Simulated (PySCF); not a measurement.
## A study: In(CNMe)H3 (C$_{2}$H$_{6}$InN)

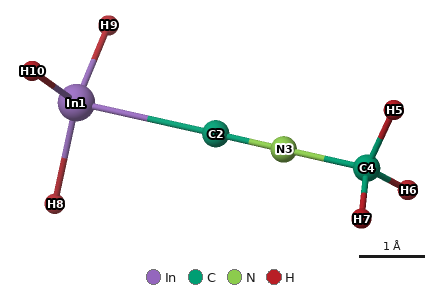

The molecule, with its atoms numbered as below. No frequency check shows the geometry to be a minimum.

Coordinates in Å:

```
In1     -1.1339   -0.0003    0.0000
C2       1.2375    0.0044    0.0000
N3       2.3951   -0.0007   -0.0000
C4       3.8088   -0.0014    0.0000
H5       4.1660    1.0291    0.0340
H6       4.1659   -0.4855   -0.9084
H7       4.1659   -0.5444    0.8745
H8      -1.3273   -1.6955   -0.0408
H9      -1.3272    0.8830   -1.4480
H10     -1.3273    0.8124    1.4886
```

## 1. Bonding charge

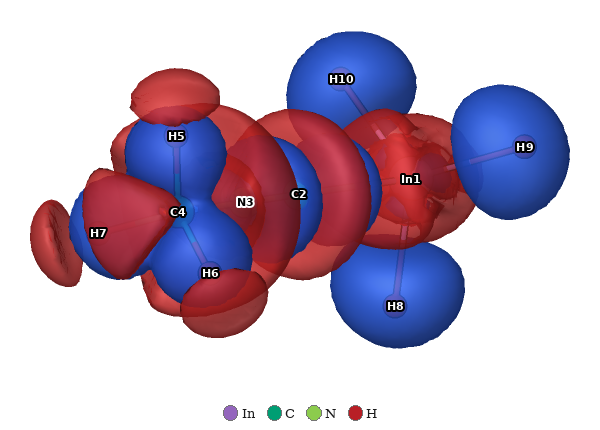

Deformation density (molecule less spherical, spin-averaged free atoms at the same positions), surfaces at ±0.04 e/Å³; blue: gain, red: loss.

Method: PBE0/def2-TZVP; geometry: GFN2-xTB; program: PySCF. Core potentials replace the inner electrons of In; spin–orbit coupling isn't included.

Q: How much density has each bond gained at its critical point, relative to the free atoms?

A: C2–N3: +0.81 e/Å³ at the bond critical point (bond length 1.16 Å, Mayer order 2.6). C4–H7, C4–H6 and C4–H5: +0.76 e/Å³ at the bond critical point (bond length 1.09 Å, Mayer order 1.0). In1–H8, In1–H10 and In1–H9: +0.19 e/Å³ at the bond critical point (bond length 1.71 Å, Mayer order 0.9). N3–C4: +0.08 e/Å³ at the bond critical point (bond length 1.41 Å, Mayer order 0.9); up to 0.6 Å beside the axis the gain reaches +0.46 e/Å³. In1–C2: +0.01 e/Å³ at the bond critical point (bond length 2.37 Å, Mayer order 0.4). In all, 2.3 electrons gather in the regions of gain relative to the promolecule. A small or negative value marks a very polar bond, one between electron-rich atoms, whose free-atom densities already overlap strongly, a long bond to a heavier atom, or a closed-shell contact such as a hydrogen bond.

## 2. Bond critical points

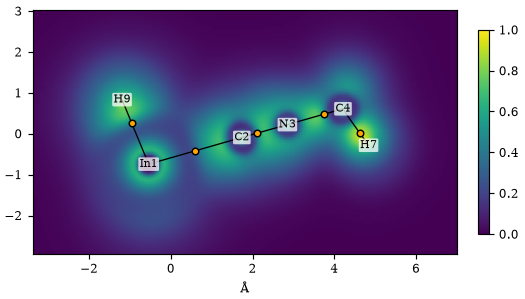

Localised orbital locator (LOL) in the plane of In1, C2, N3, C4, H7 and H9, with bond paths and bond critical points (dots).

Q: Rank the bonds in the plane by LOL at their critical points.

A: C4–H7: about 0.91; N3–C4: about 0.54; C2–N3: about 0.46; In1–H9: about 0.46; In1–C2: about 0.31. Values above 0.5 mark slow, localised electrons, as in shared pairs; low values at a critical point mark a polar or closed-shell contact whose critical point lies between the shells.

Q: Where along N3–C4 does the critical point lie?

A: 0.93 Å from N3 and 0.48 Å from C4.

## 3. Electrostatic potential

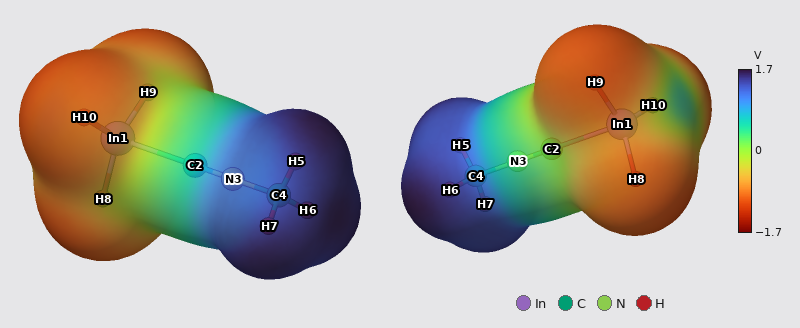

Electrostatic potential on the surface of electron density 0.001 a.u. (back view left, front view right).

Q: Where are the extremes of the potential on the surface?

A: Highest: 1.69 V, 1.3 Å from H7, and at like points elsewhere. Further maxima include 0.55 V, 2.1 Å from In1. Lowest: −1.06 V, 1.6 Å from H10, and at like points elsewhere. The surface is sampled at points, so like sites can differ by a few per cent and only the strongest of them is named.

## 4. In an electric field

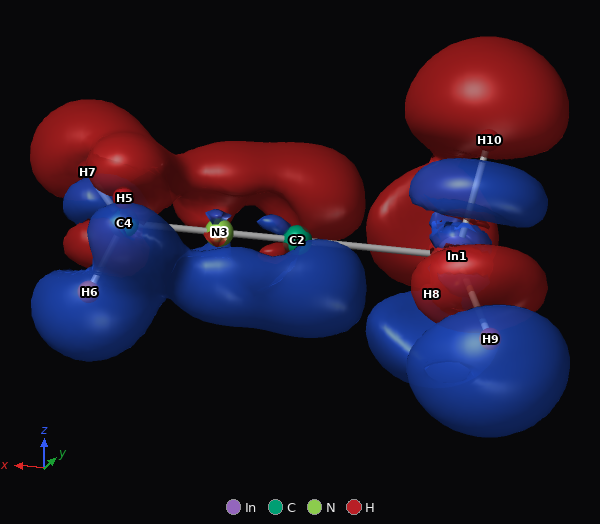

Change of the electron density in a uniform field of 0.41 V/Å, surfaces at ±0.002 e/Å³ (red: gain, blue: loss).

PySCF calculation, r2SCAN/def2-SVPD, gas phase; geometry: GFN2-xTB. Core potentials replace the inner electrons of In; spin–orbit coupling isn't included.

Q: Along which Cartesian direction does the field point?

A: Along −z: electrons gather on the +z side, against the field.

Q: How large is the response?

A: The induced dipole is 1.39 D (along the field); α along this axis, from the fields in both directions, is 68 bohr³ (10.1 Å³).

Q: Which atoms gain and lose the most charge?

A: Electrons gather most on H10 (Hirshfeld charge changes by −0.028 e) and leave H9 most (+0.027 e); 0.122 electrons are displaced in all.

Time and hardware: of two timed runs behind this (inputs of 10 atoms), the shorter needed 25 s of wall time and the longer 89 s, on one thread of Arm Neoverse V2. The hosts were shared with other jobs.
